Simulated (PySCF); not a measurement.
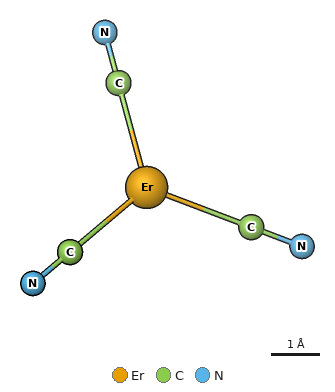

Starting structure of ErC3N3. The picture is a ball-and-stick view, seen from a free direction.

Computed with RKS BP86, Er lcecp-1-SVP with ECP57, C def2-SVP, N def2-SVP; non-relativistic Hamiltonian with scalar-relativistic core potentials; density fitting (PySCF 2.14.0).

Input
```
mol = gto.M(atom='''
Er     0.00000     0.00000     0.00000
C      2.41540    -0.00000    -0.00000
N      3.58537    -0.00000    -0.00000
C     -1.20770     2.09180     0.00000
N     -1.79268     3.10502     0.00000
C     -1.20770    -2.09180    -0.00000
N     -1.79269    -3.10502    -0.00000''',
    basis={'Er': 'lcecp-1-SVP', 'C': 'def2-SVP', 'N': 'def2-SVP'},
    ecp={'Er': 'lcecp-1-SVP'},
    charge=0, spin=0)
mf = dft.RKS(mol, xc='B88,P86')
mf.grids.atom_grid = (50, 194)  # f atoms: at least (60, 302), unpruned
mf = mf.density_fit()  # Er AutoAux, C def2-universal-JKFIT, N def2-universal-JKFIT
mf.conv_tol = 1e-08; mf.max_cycle = 55
mf.kernel(dm0)
# quasi-Newton relaxation in Cartesian coordinates to a largest gradient under 0.00045 Eh/bohr, steps kept in the point group
```

Launched with:
```bash
OMP_NUM_THREADS=2 python run.py
```

### Predict the outcome.

Over 4 geometry steps the energy falls by 0.156 eV. Largest force component: 2.2 eV/Å at the start, 0.0008 eV/Å at the end. The largest moves after the best rigid fit, 0.092 Å, are those of C2, C4 and C6. Largest moves by element: C 0.092 Å, N 0.081 Å. Er stays in place. Near-neighbour distances that change, for instance: Er1–C2 2.415 → 2.323 Å, C2–N3 1.170 → 1.181 Å. The run took 19 s on 2 threads of Intel(R) Xeon(R) 6975P-C (Granite Rapids), with other jobs on the host, peak memory 0.93 GiB.

Step by step:

```csv
step,"E − E(0), eV","largest force component, eV/Å"
0,0.0000,2.1602
1,-0.0900,1.3991
2,-0.1511,0.3836
3,-0.1561,0.0166
4,-0.1561,0.0008
```

Final geometry:

```xyz
7

Er    0.0000    0.0000    0.0000
C     2.3232    0.0000    0.0000
N     3.5043    0.0000    0.0000
C    -1.1616    2.0119    0.0000
N    -1.7522    3.0348    0.0000
C    -1.1616   -2.0119    0.0000
N    -1.7522   -3.0348    0.0000
```

After the run, drawn alike:

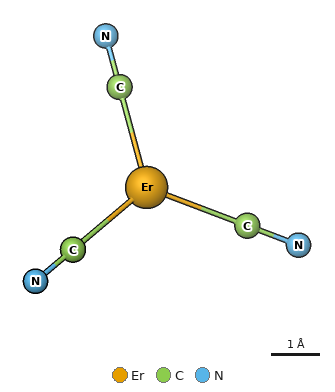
